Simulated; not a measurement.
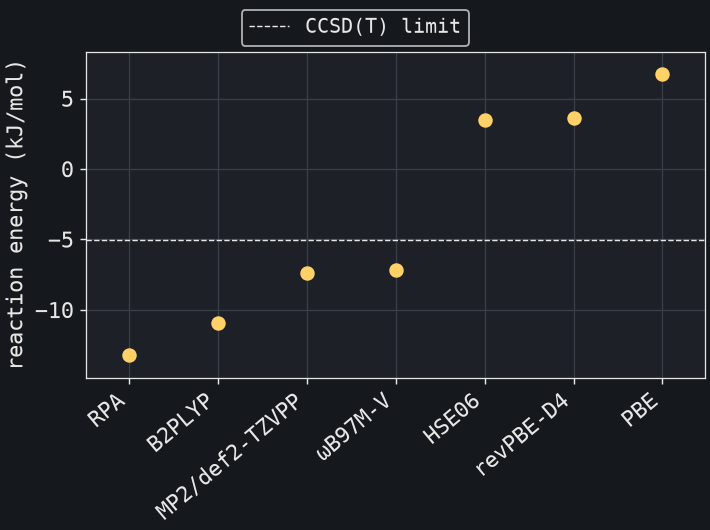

Electronic reaction energy of Ge₃SiH₁₀ ([GeH3][SiH2][GeH2][GeH3]) + SiHOCl₂F (O[Si](F)(Cl)Cl) → GeSiH₃OCl₂F (F[Si](Cl)(Cl)[O][GeH3]) + Ge₂SiH₈ ([GeH3][SiH2][GeH3]) (SMILES in brackets) at several levels (functionals in def2-TZVPP unless a basis is named), isolated molecules at PBE0-D4 triple-zeta geometries, minima by their frequencies, no zero-point or thermal terms. The line is frozen-core CCSD(T) at the basis limit (MP2 extrapolated from triple and quadruple zeta, plus CCSD(T) less MP2 in a smaller set). RPA and B2PLYP hold a correlation term that converges slowly with the basis, so part of the distance to the limit is basis error. No dispersion term is added to B2PLYP, HSE06 and PBE. The distance of MP2/def2-TZVPP to the limit includes basis error.

### Which level comes closest to the line (CCSD(T) limit), and which misses most?

Closest ωB97M-V (−7.2 kJ/mol), against −5.0 kJ/mol; farthest PBE (6.7 kJ/mol).

### What do zero-point energy and temperature add?

Zero-point change −4.5 kJ/mol; at 298.15 K and 1 bar the CCSD(T) limit plus thermal terms gives an enthalpy of reaction of −10.3 and a free energy of −10.6 kJ/mol (harmonic PBE0-D4 modes, ideal gas).

Note: no scalar relativity up to krypton; outer-core shells are correlated without core-valence functions, which makes the correlated values less sure; one conformer of each flexible molecule.
